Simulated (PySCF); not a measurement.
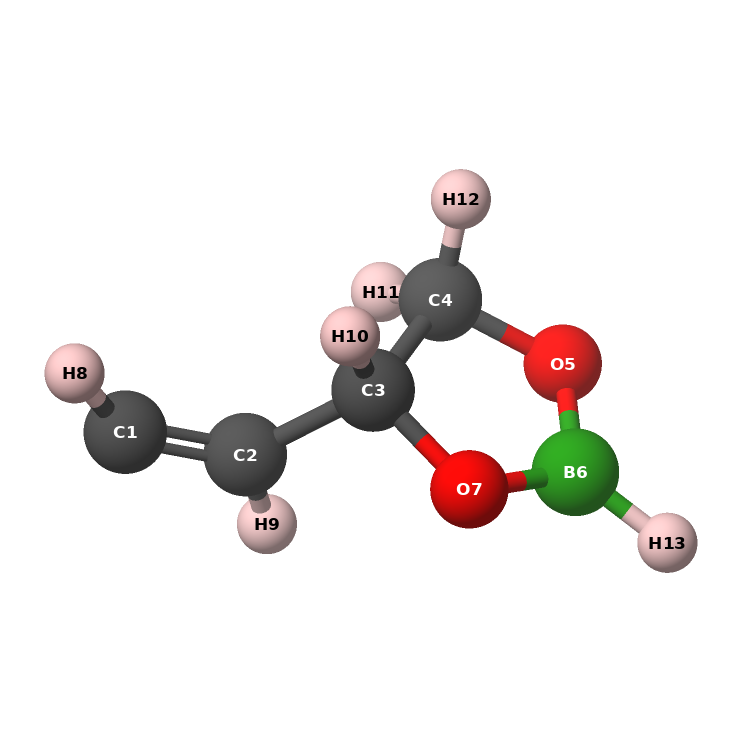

Charge 0, doublet. The geometry was computed by an optimisation with GFN2-xTB. No frequency run is at hand to confirm it as a minimum. Method: UKS B3LYP, pcH-1 on B C H O, non-relativistic (PySCF 2.14.0).

Give the isotropic hyperfine couplings (Fermi-contact term alone) of C1, C2, C3, C4, O5, B6, O7, H8, H9, H10, H11, H12, H13.

```tsv
atom	isotope	a_iso (MHz)
C1	13C	315.7
C2	13C	−20.7
C3	13C	96.2
C4	13C	−3.9
O5	17O	−0.2
B6	11B	2.4
O7	17O	−1.5
H8	1H	33.2
H9	1H	114.9
H10	1H	−7.1
H11	1H	1.5
H12	1H	4.0
H13	1H	−0.3
```

The geometry is semi-empirical. Around B such bond lengths and angles can be off by a tenth of an ångström or more and by several degrees, and values that hang on the shape move with them.

Time and hardware: the PySCF run behind this (13 atoms in its input) needed 30 s of wall time on one thread of Intel Xeon 6975P-C, with a peak memory of 0.86 GiB. The host was shared with other jobs.
